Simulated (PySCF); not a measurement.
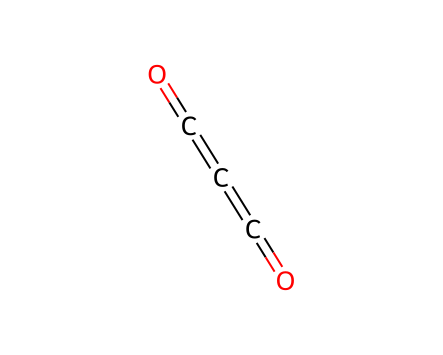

The drawing above gives the connectivity. Computed geometry: PBE0-D3(BJ)/def2-SVP optimisation. No frequency run is at hand to confirm it as a minimum.

What does the molecule look like in three dimensions?

The molecule is C3O2. As SMILES it reads `O=C=C=C=O`. The point group is D∞h. All atoms lie on one line. Coordination: 3 C linear.

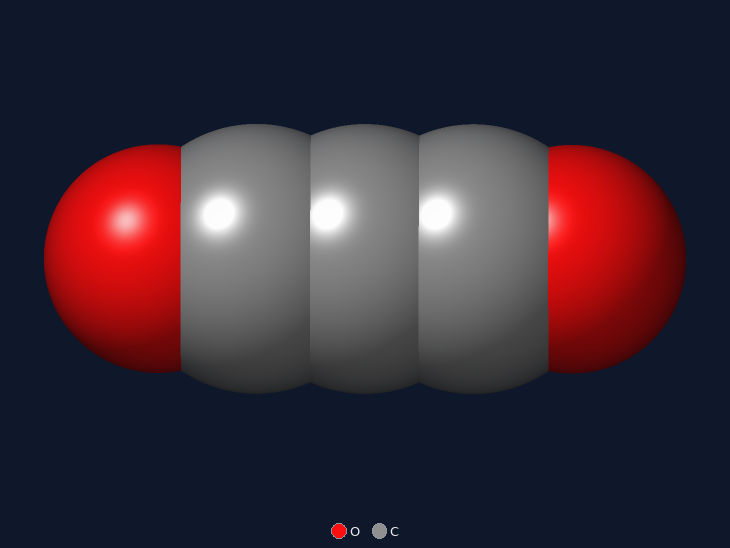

Time and hardware: the PBE0-D3(BJ)/def2-SVP geometry optimisation behind this (5 atoms in its input) took 3.5 s of wall time on one thread (processor not recorded).
